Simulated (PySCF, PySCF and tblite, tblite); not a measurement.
# C₉H₈: a path driven as rotation about a bond, and NMR exchange, part 2 of 2

PySCF and tblite. Atoms count from 0. The steps go on from the part before.

## 9. The path in numbers

Job settings and geometry (Å):

```
{"job": {"smiles": "C#C/C=C/C(C)=C/C#C", "charge": 0, "mult": 1, "motion": "rotation", "what": "diene or enone", "atoms": [3, 4], "drives": [{"terms": [["t", [2, 3, 4, 5], 0.25], ["t", [2, 3, 4, 6], 0.25], ["t", [11, 3, 4, 5], 0.25], ["t", [11, 3, 4, 6], 0.25]], "by": 180, "n": 12}], "study": "path", "level": {"kind": "nmr", "xc": "BP86", "basis": "pcSseg-1"}, "fields": [60, 270, 900], "first": 0, "seed": 326, "kind": "path"}, "charge": 0, "multiplicity": 1}
C      4.001975    -1.879589     0.214208
C      2.834104    -1.606153     0.127531
C      1.467826    -1.301078     0.024881
C      0.999457    -0.042457     0.090769
C     -0.387082     0.336888    -0.007672
C     -1.425057    -0.727556    -0.198056
C     -0.722589     1.642680     0.073561
C     -2.033739     2.134643    -0.007703
C     -3.148020     2.583498    -0.074252
H      5.021183    -2.115071     0.290252
H      0.809214    -2.148306    -0.111694
H      1.709024     0.764731     0.228411
H     -2.415608    -0.283228    -0.252138
H     -1.402991    -1.433073     0.632225
H     -1.238977    -1.279763    -1.118942
H      0.045149     2.394670     0.211402
H     -4.120866     2.971194    -0.132694
```

Standard output:

```text
stationary points (kcal/mol above the start)
  n  kind          group   xTB      DFT    lowest mode
  0  minimum      Cs       0.00     0.00      64.1
  1  saddle       C1       6.11     9.07    -122.7
  2  minimum      Cs       1.23     3.85      41.6

GFN2-xTB energies: T/K, barrier G, reaction G (kcal/mol), k forward, k back (1/s)
 150.00     5.61     0.81   4.22e+04   6.45e+05
 200.00     5.64     0.75   5.72e+06   3.76e+07
 250.00     5.69     0.69   1.11e+08   4.43e+08
 298.15     5.75     0.64   7.54e+08   2.22e+09
 350.00     5.84     0.59   3.31e+09   7.73e+09
 400.00     5.93     0.55   9.63e+09   1.91e+10
 500.00     6.14     0.47    4.3e+10   6.93e+10

BP86/pcSseg-1 + D3(BJ) energies: T/K, barrier G, reaction G (kcal/mol), k forward, k back (1/s)
 150.00     8.57     3.44       2.06   2.12e+05
 200.00     8.60     3.38   3.35e+03   1.64e+07
 250.00     8.65     3.32   2.87e+05   2.28e+08
 298.15     8.71     3.27   5.11e+06   1.27e+09
 350.00     8.79     3.22   4.71e+07    4.8e+09
 400.00     8.89     3.17   2.33e+08   1.26e+10
 500.00     9.10     3.10   2.19e+09   4.97e+10
```

Barriers by level (kcal/mol; entropies in cal/(mol K)). Zero-point and thermal terms come from xTB in every row. ΔG‡ leaves symmetry out; the rate counts equivalent paths (a factor of 2); effective ΔG‡, where given, is the barrier that would give that rate by Eyring's equation alone:

```tsv
level	ΔE‡	with zero-point	ΔH‡	ΔS‡	ΔG‡ (298 K)	ΔE of reaction	k at 298 K (1/s)	effective ΔG‡
GFN2-xTB	6.11	5.61	5.33	-1.4	5.75	1.23	7.5e+08	5.34
BP86/pcSseg-1 + D3(BJ)	9.07	8.57	8.29	-1.4	8.71	3.85	5.1e+06	8.30
```

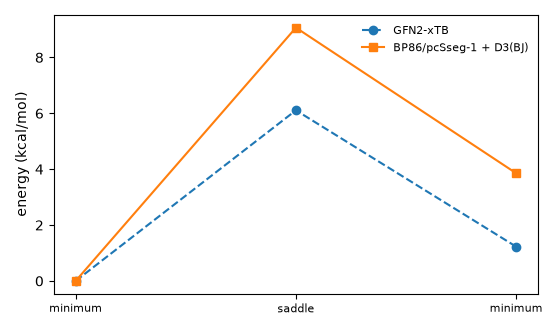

The xTB stationary points, at both levels.

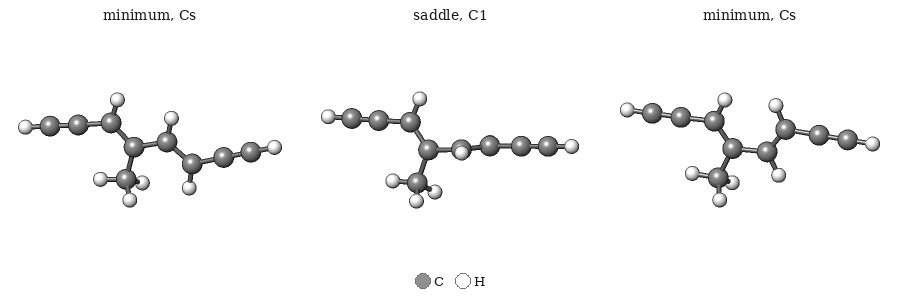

The stationary points in order.

Sites that the driver pairs across this motion, and where their lines would merge (no couplings; faster rotations or exchange between molecules can average them sooner):

```tsv
nucleus	sites: shielding (ppm)	proton frequency (MHz)	spread (Hz)	coalescence (K)	lines at 298 K
13C	C6: 66.1; C6 (end): 76.3	900	2293	not given	–
13C	C5: 164.6; C5 (end): 157.1	900	1695	not given	–
13C	C2: 68.9; C2 (end): 72.6	900	846	not given	–
13C	C3: 30.0; C3 (end): 33.3	900	747	not given	–
13C	C4: 26.6; C4 (end): 29.2	900	599	not given	–
1H	H15: 26.04; H15 (end): 25.48	900	508	not given	–
1H	H10: 25.92; H10 (end): 25.44	900	429	not given	–
13C	C8: 83.4; C8 (end): 84.5	900	254	not given	–
```

A dash: the driver gave no coalescence for this row (it judged the minor form too scarce).

Rows that set an atom against itself at the end compare its shielding in the two forms.

## 10. Shieldings, start: BHandHLYP/pcSseg-1

Job settings and geometry (Å):

```
{"job": {"kind": "nmr", "xc": "BHandHLYP", "basis": "pcSseg-1", "pop": false}, "charge": 0, "multiplicity": 1}
C      4.001975    -1.879589     0.214208
C      2.834104    -1.606153     0.127531
C      1.467826    -1.301078     0.024881
C      0.999457    -0.042457     0.090769
C     -0.387082     0.336888    -0.007672
C     -1.425057    -0.727556    -0.198056
C     -0.722589     1.642680     0.073561
C     -2.033739     2.134643    -0.007703
C     -3.148020     2.583498    -0.074252
H      5.021183    -2.115071     0.290252
H      0.809214    -2.148306    -0.111694
H      1.709024     0.764731     0.228411
H     -2.415608    -0.283228    -0.252138
H     -1.402991    -1.433073     0.632225
H     -1.238977    -1.279763    -1.118942
H      0.045149     2.394670     0.211402
H     -4.120866     2.971194    -0.132694
```

Standard output:

```text
coarse grid: 14736 points
cycle   1  E = -347.2423701014  dE =  1.697e+00  |g| = 3.889e-01  |ddm| = 4.261e+00
cycle   2  E = -347.2780059515  dE = -3.564e-02  |g| = 2.122e-01  |ddm| = 9.953e-01
cycle   3  E = -347.2882780053  dE = -1.027e-02  |g| = 8.029e-02  |ddm| = 2.896e-01
cycle   4  E = -347.2895579942  dE = -1.280e-03  |g| = 4.584e-02  |ddm| = 1.199e-01
cycle   5  E = -347.2901233453  dE = -5.654e-04  |g| = 7.772e-03  |ddm| = 3.991e-02
cycle   6  E = -347.2901367957  dE = -1.345e-05  |g| = 2.830e-03  |ddm| = 8.545e-03
cycle   7  E = -347.2901389097  dE = -2.114e-06  |g| = 8.870e-04  |ddm| = 3.230e-03
final grid: 143848 points
cycle   8  E = -347.3419594680  dE = -2.294e-05  |g| = 3.019e-03  |ddm| = 4.338e-02
cycle   9  E = -347.3419603358  dE = -8.678e-07  |g| = 2.478e-03  |ddm| = 6.552e-03
cycle  10  E = -347.3419618316  dE = -1.496e-06  |g| = 5.499e-04  |ddm| = 2.537e-03
cycle  11  E = -347.3419619046  dE = -7.293e-08  |g| = 1.324e-04  |ddm| = 6.076e-04
cycle  12  E = -347.3419619093  dE = -4.734e-09  |g| = 4.883e-05  |ddm| = 1.904e-04
cycle  13  E = -347.3419619099  dE = -6.231e-10  |g| = 1.814e-05  |ddm| = 4.943e-05
converged SCF energy = -347.3419619099

GIAO shielding tensors (ppm)
atom      isotropic    diamagn.    paramagn.     s11        s22        s33       span
  0 C       94.197     259.145    -164.948     37.157     46.916    198.517    161.360
  1 C      102.131     250.156    -148.024     -1.235     -0.275    307.903    309.137
  2 C       68.938     258.730    -189.792    -35.239     77.602    164.453    199.692
  3 C       30.128     253.696    -223.569    -90.908     43.738    137.553    228.461
  4 C       27.377     260.124    -232.747    -98.192     16.419    163.903    262.095
  5 C      169.718     245.403     -75.685    156.880    169.863    182.411     25.531
  6 C       66.513     255.806    -189.293    -30.304     86.687    143.154    173.458
  7 C      103.991     251.748    -147.756     -0.639      3.986    308.627    309.267
  8 C       87.639     259.881    -172.242     32.496     47.194    183.226    150.730
  9 H       28.896      33.148      -4.252     25.009     25.305     36.374     11.364
 10 H       26.164      30.720      -4.556     22.082     25.292     31.119      9.036
 11 H       24.931      33.007      -8.076     21.764     22.873     30.155      8.391
 12 H       28.856      29.587      -0.732     23.311     29.257     33.998     10.687
 13 H       30.145      29.690       0.455     25.997     28.526     35.913      9.917
 14 H       30.145      29.687       0.458     26.000     28.519     35.916      9.916
 15 H       26.300      30.683      -4.384     22.325     26.685     29.889      7.563
 16 H       28.470      33.437      -4.967     24.805     25.229     35.374     10.569
```

Wall time 23 s (1 thread of Arm Neoverse V2, shared host); peak memory 0.89 GiB.

This run: HOMO -7.09 eV, LUMO -1.05 eV; dipole 0.47 D.

## 11. Single-point energy, saddle of leg 1: BHandHLYP/pcSseg-1

Job settings and geometry (Å):

```
{"job": {"kind": "sp", "xc": "BHandHLYP", "basis": "pcSseg-1", "pop": false}, "charge": 0, "multiplicity": 1}
C      4.024230    -1.822062     0.008611
C      2.926611    -1.378733    -0.194799
C      1.639130    -0.863491    -0.445935
C      0.880148    -0.300212     0.492958
C     -0.474400     0.222344     0.234696
C     -1.582951    -0.781134     0.326783
C     -0.671133     1.512582    -0.053444
C     -1.934175     2.084272    -0.305422
C     -2.999409     2.594781    -0.525016
H      4.982992    -2.208343     0.186884
H      1.289531    -0.944774    -1.468406
H      1.244879    -0.224562     1.511040
H     -2.544271    -0.310750     0.136591
H     -1.595448    -1.234982     1.317996
H     -1.423744    -1.580000    -0.397830
H      0.167951     2.195591    -0.108827
H     -3.929940     3.039472    -0.715880
```

Standard output:

```text
coarse grid: 14736 points
cycle   1  E = -347.2291528544  dE =  1.677e+00  |g| = 3.977e-01  |ddm| = 4.185e+00
cycle   2  E = -347.2638640591  dE = -3.471e-02  |g| = 2.332e-01  |ddm| = 9.867e-01
cycle   3  E = -347.2757816349  dE = -1.192e-02  |g| = 9.720e-02  |ddm| = 3.301e-01
cycle   4  E = -347.2779246318  dE = -2.143e-03  |g| = 4.456e-02  |ddm| = 1.292e-01
cycle   5  E = -347.2784471220  dE = -5.225e-04  |g| = 7.693e-03  |ddm| = 4.430e-02
cycle   6  E = -347.2784588353  dE = -1.171e-05  |g| = 3.132e-03  |ddm| = 8.996e-03
cycle   7  E = -347.2784611244  dE = -2.289e-06  |g| = 9.667e-04  |ddm| = 2.832e-03
final grid: 143848 points
cycle   8  E = -347.3306150399  dE = -1.977e-05  |g| = 2.963e-03  |ddm| = 2.352e-02
cycle   9  E = -347.3306155632  dE = -5.233e-07  |g| = 2.661e-03  |ddm| = 5.589e-03
cycle  10  E = -347.3306172006  dE = -1.637e-06  |g| = 6.752e-04  |ddm| = 2.687e-03
cycle  11  E = -347.3306173104  dE = -1.098e-07  |g| = 1.280e-04  |ddm| = 6.126e-04
cycle  12  E = -347.3306173138  dE = -3.384e-09  |g| = 6.281e-05  |ddm| = 1.635e-04
cycle  13  E = -347.3306173148  dE = -9.737e-10  |g| = 1.483e-05  |ddm| = 5.973e-05
converged SCF energy = -347.3306173148
```

Wall time 11 s (1 thread of Arm Neoverse V2, shared host); peak memory 0.66 GiB.

Key values: HOMO -7.77 eV, LUMO 0.04 eV; dipole 0.70 D.

## 12. Shieldings, end: BHandHLYP/pcSseg-1

Job settings and geometry (Å):

```
{"job": {"kind": "nmr", "xc": "BHandHLYP", "basis": "pcSseg-1", "pop": false}, "charge": 0, "multiplicity": 1}
C      4.062683    -1.735120    -0.025555
C      3.060151    -1.079537    -0.132608
C      1.897366    -0.304617    -0.264894
C      0.703260    -0.707550     0.203048
C     -0.549803     0.007144     0.120335
C     -1.727822    -0.688286     0.736417
C     -0.677058     1.215944    -0.465564
C     -1.884185     1.924969    -0.556173
C     -2.902202     2.559154    -0.650676
H      4.936578    -2.307421     0.068905
H      2.027283     0.642919    -0.771289
H      0.654170    -1.669462     0.699467
H     -2.629037    -0.089359     0.635451
H     -1.543354    -0.872951     1.794786
H     -1.888831    -1.652465     0.253969
H      0.174644     1.714202    -0.909423
H     -3.793246     3.106651    -0.729931
```

Standard output:

```text
coarse grid: 14736 points
cycle   1  E = -347.2347014703  dE =  1.698e+00  |g| = 3.921e-01  |ddm| = 4.279e+00
cycle   2  E = -347.2699712860  dE = -3.527e-02  |g| = 2.213e-01  |ddm| = 9.952e-01
cycle   3  E = -347.2810608089  dE = -1.109e-02  |g| = 8.672e-02  |ddm| = 3.133e-01
cycle   4  E = -347.2826479286  dE = -1.587e-03  |g| = 4.591e-02  |ddm| = 1.250e-01
cycle   5  E = -347.2832114592  dE = -5.635e-04  |g| = 8.734e-03  |ddm| = 4.061e-02
cycle   6  E = -347.2832285576  dE = -1.710e-05  |g| = 2.862e-03  |ddm| = 9.712e-03
cycle   7  E = -347.2832307157  dE = -2.158e-06  |g| = 1.076e-03  |ddm| = 3.340e-03
final grid: 143848 points
cycle   8  E = -347.3356258285  dE = -2.099e-05  |g| = 3.080e-03  |ddm| = 3.480e-02
cycle   9  E = -347.3356262860  dE = -4.575e-07  |g| = 2.809e-03  |ddm| = 6.159e-03
cycle  10  E = -347.3356281876  dE = -1.902e-06  |g| = 6.778e-04  |ddm| = 2.807e-03
cycle  11  E = -347.3356282993  dE = -1.117e-07  |g| = 1.135e-04  |ddm| = 6.344e-04
cycle  12  E = -347.3356283021  dE = -2.818e-09  |g| = 7.157e-05  |ddm| = 1.761e-04
cycle  13  E = -347.3356283035  dE = -1.369e-09  |g| = 1.718e-05  |ddm| = 6.506e-05
cycle  14  E = -347.3356283036  dE = -1.141e-10  |g| = 5.731e-06  |ddm| = 2.119e-05
converged SCF energy = -347.3356283036

GIAO shielding tensors (ppm)
atom      isotropic    diamagn.    paramagn.     s11        s22        s33       span
  0 C       93.224     259.172    -165.948     36.754     46.286    196.632    159.878
  1 C      102.158     249.584    -147.426     -1.018     -0.086    307.577    308.595
  2 C       71.014     258.815    -187.801    -40.317     85.922    167.436    207.753
  3 C       33.908     253.053    -219.145    -91.212     52.137    140.800    232.012
  4 C       29.836     259.486    -229.650   -101.075     26.045    164.538    265.612
  5 C      163.049     244.484     -81.435    152.728    153.479    182.940     30.212
  6 C       76.158     256.452    -180.294    -29.691     98.915    159.250    188.940
  7 C      103.564     250.940    -147.376     -0.948      4.033    307.607    308.555
  8 C       89.026     260.107    -171.080     32.145     49.327    185.608    153.463
  9 H       28.850      33.115      -4.265     25.008     25.311     36.232     11.225
 10 H       25.624      30.966      -5.342     21.605     25.401     29.866      8.261
 11 H       25.232      32.655      -7.423     21.748     22.933     31.015      9.267
 12 H       28.904      29.277      -0.373     23.480     29.612     33.621     10.141
 13 H       30.119      28.765       1.354     26.423     28.081     35.852      9.429
 14 H       30.117      28.763       1.353     26.425     28.070     35.854      9.429
 15 H       25.763      31.690      -5.927     21.212     26.357     29.720      8.508
 16 H       28.571      33.529      -4.958     24.877     25.245     35.591     10.714
```

It took 25 s on 1 thread of Arm Neoverse V2, shared host; peak memory 0.87 GiB.

In short: HOMO -7.02 eV, LUMO -1.15 eV; dipole 0.69 D.

## 13. Second level: BHandHLYP/pcSseg-1 + D3(BJ)

Job settings and geometry (Å):

```
{"job": {"smiles": "C#C/C=C/C(C)=C/C#C", "charge": 0, "mult": 1, "motion": "rotation", "what": "diene or enone", "atoms": [3, 4], "drives": [{"terms": [["t", [2, 3, 4, 5], 0.25], ["t", [2, 3, 4, 6], 0.25], ["t", [11, 3, 4, 5], 0.25], ["t", [11, 3, 4, 6], 0.25]], "by": 180, "n": 12}], "study": "path", "level": {"kind": "nmr", "xc": "BHandHLYP", "basis": "pcSseg-1", "wide": true}, "fields": [60, 270, 900], "first": 0, "seed": 326, "kind": "pathvar"}, "charge": 0, "multiplicity": 1}
C      4.001975    -1.879589     0.214208
C      2.834104    -1.606153     0.127531
C      1.467826    -1.301078     0.024881
C      0.999457    -0.042457     0.090769
C     -0.387082     0.336888    -0.007672
C     -1.425057    -0.727556    -0.198056
C     -0.722589     1.642680     0.073561
C     -2.033739     2.134643    -0.007703
C     -3.148020     2.583498    -0.074252
H      5.021183    -2.115071     0.290252
H      0.809214    -2.148306    -0.111694
H      1.709024     0.764731     0.228411
H     -2.415608    -0.283228    -0.252138
H     -1.402991    -1.433073     0.632225
H     -1.238977    -1.279763    -1.118942
H      0.045149     2.394670     0.211402
H     -4.120866     2.971194    -0.132694
```

Standard output:

```text
stationary points (kcal/mol above the start)
  n  kind          group   xTB      DFT    lowest mode
  0  minimum      Cs       0.00     0.00      64.1
  1  saddle       C1       6.11     7.25    -122.7
  2  minimum      Cs       1.23     4.03      41.6

GFN2-xTB energies: T/K, barrier G, reaction G (kcal/mol), k forward, k back (1/s)
 150.00     5.61     0.81   4.22e+04   6.45e+05
 200.00     5.64     0.75   5.72e+06   3.76e+07
 250.00     5.69     0.69   1.11e+08   4.43e+08
 298.15     5.75     0.64   7.54e+08   2.22e+09
 350.00     5.84     0.59   3.31e+09   7.73e+09
 400.00     5.93     0.55   9.63e+09   1.91e+10
 500.00     6.14     0.47    4.3e+10   6.93e+10

BP86/pcSseg-1 + D3(BJ) energies: T/K, barrier G, reaction G (kcal/mol), k forward, k back (1/s)
 150.00     8.57     3.44       2.06   2.12e+05
 200.00     8.60     3.38   3.35e+03   1.64e+07
 250.00     8.65     3.32   2.87e+05   2.28e+08
 298.15     8.71     3.27   5.11e+06   1.27e+09
 350.00     8.79     3.22   4.71e+07    4.8e+09
 400.00     8.89     3.17   2.33e+08   1.26e+10
 500.00     9.10     3.10   2.19e+09   4.97e+10

BHandHLYP/pcSseg-1 + D3(BJ) energies: T/K, barrier G, reaction G (kcal/mol), k forward, k back (1/s)
 150.00     6.75     3.62        906   1.69e+08
 200.00     6.78     3.55   3.21e+05   2.45e+09
 250.00     6.83     3.49    1.1e+07   1.25e+10
 298.15     6.90     3.44   1.09e+08   3.65e+10
 350.00     6.98     3.39   6.39e+08    8.4e+10
 400.00     7.07     3.35   2.28e+09   1.54e+11
 500.00     7.29     3.28   1.36e+10   3.68e+11
```

Barriers by level (kcal/mol; entropies in cal/(mol K)). Zero-point and thermal terms come from xTB in every row. ΔG‡ leaves symmetry out; the rate counts equivalent paths (a factor of 2); effective ΔG‡, where given, is the barrier that would give that rate by Eyring's equation alone:

```tsv
level	ΔE‡	with zero-point	ΔH‡	ΔS‡	ΔG‡ (298 K)	ΔE of reaction	k at 298 K (1/s)	effective ΔG‡
GFN2-xTB	6.11	5.61	5.33	-1.4	5.75	1.23	7.5e+08	5.34
BP86/pcSseg-1 + D3(BJ)	9.07	8.57	8.29	-1.4	8.71	3.85	5.1e+06	8.30
BHandHLYP/pcSseg-1 + D3(BJ)	7.25	6.75	6.48	-1.4	6.90	4.03	1.1e+08	6.49
```

## 14. Results

The summary covers parts 1 to 2.

| quantity | value |
| --- | --- |
| barrier (BP86/pcSseg-1 + D3(BJ)) | ΔE‡ 9.1, ΔG‡(298 K) 8.7 kcal/mol |
| barrier (GFN2-xTB) | ΔE‡ 6.1 kcal/mol |
| rate at 298 K | 5.1e+06 s⁻¹ |
| end of the path | 3.9 kcal/mol from the start |

**Reading.** The barrier is 9.1 kcal/mol at the DFT level (xTB: 6.1); with thermal terms and the count of paths the DFT value gives a rate of 5.1e+06 s⁻¹ at 298 K. An error of 1.4 kcal/mol changes that rate tenfold. BHandHLYP/pcSseg-1 + D3(BJ) moves the barrier from 9.1 to 7.2 kcal/mol.
